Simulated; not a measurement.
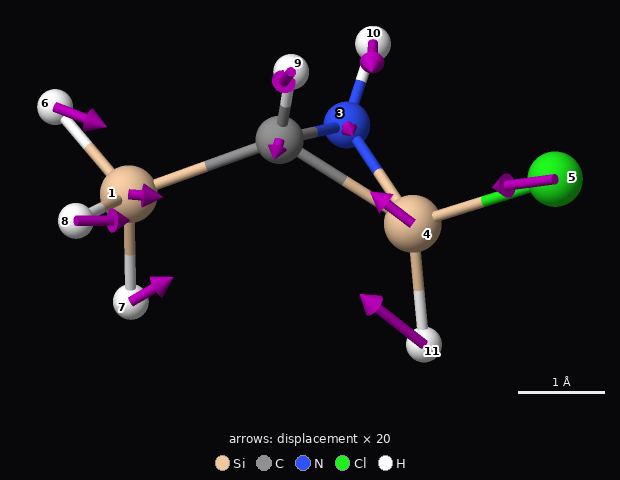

This is a relaxation of CH₆ClNSi₂. The starting structure is drawn; purple arrows show the displacements, 20 times their true length. The two geometries are superimposed by the best rigid fit.

Style: ball-and-stick. Shown face on.

The start comes from PBE-D4/def2-SVP.

These are results of RKS PBE0-D4/def2-TZVP, not measurements. (force threshold 0.005 eV/Å; at most 150 steps)

**What happened in the run?**

After 5 accepted moves (6 points after the start) the energy has fallen by 0.067 eV. The largest force component goes from 0.77 to 0.0024 eV/Å. The line search rejected the trial step at point 5 of the run, counted from 0. The largest move after the best rigid fit is that of an H atom, 0.052 Å. By element the largest moves are H 0.052 Å, Cl 0.050 Å, Si 0.032 Å, C 0.013 Å, N 0.009 Å. Some distances before and after: C–Si 1.857 → 1.823 Å, Cl–Si 2.075 → 2.041 Å, N–Si 1.729 → 1.696 Å, C–Si 1.886 → 1.861 Å.

Timing: a run of the PBE0-D4/def2-TZVP relaxation behind this (11 atoms in its input) took 30 s of wall time on 4 threads of Arm Neoverse V1. Launch command: `dft run in.yaml --threads 4 --pin off --events-out ev --progress --plain --max-ram 10444MiB`. The host was shared, and the program was a development build.
